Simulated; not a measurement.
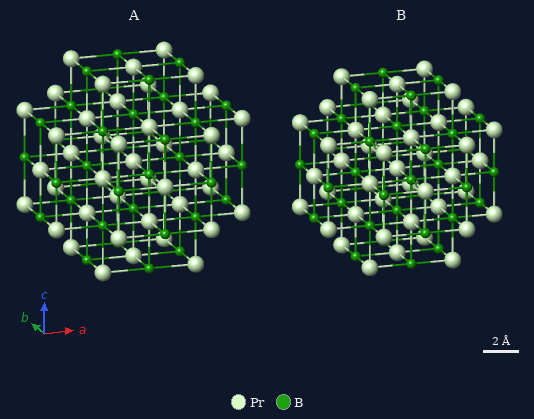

Two geometries of solid PrB (a generated structure, set up in Fm-3m) (coarse preliminary run), drawn at one scale. One is the start of a relaxation, the other its converged end. The picture is a ball-and-stick view of the conventional cell (4 times the calculation's cell), seen slightly off an axis. Lengths and directions refer to the drawn axes.

Computed with DFT PBE, scalar-relativistic, plane waves, PAW; 4f electrons in the core of a trivalent norm-conserving potential. Set-up: plane-wave cutoff 660 eV; k-point mesh 6 × 6 × 6; occupations gaussian; smearing width 0.1 eV; no spin polarisation; cell and atoms relaxed; force threshold 0.04 eV/Å; at most 70 steps.

Which geometry has the lower energy?

Structure A is the relaxed one. No atom moves by more than 0.005 Å relative to the cell. The drawn cell changes as follows: a = b = c 5.011 → 5.616 Å (+12.1 %); the volume changes by +40.8 %. Some distances before and after: Pr–Pr 3.543 → 3.971 Å, B–Pr 2.505 → 2.808 Å. The space group stays Fm-3m (No. 225). The energy falls by 566 meV per atom in 5 accepted moves (7 points after the start). All forces vanish by symmetry, so only the cell relaxes. The pressure goes from 37.91 to 0.03 GPa. At 2 points the geometry stayed and the basis and grid were re-selected for the new cell (energy shift of 4.0 meV per atom at most each time). The run took 14 s on 1 thread of Intel(R) Xeon(R) Processor @ 2.50GHz (Skylake/Cascade Lake), with other jobs on the host, peak memory 0.33 GiB.
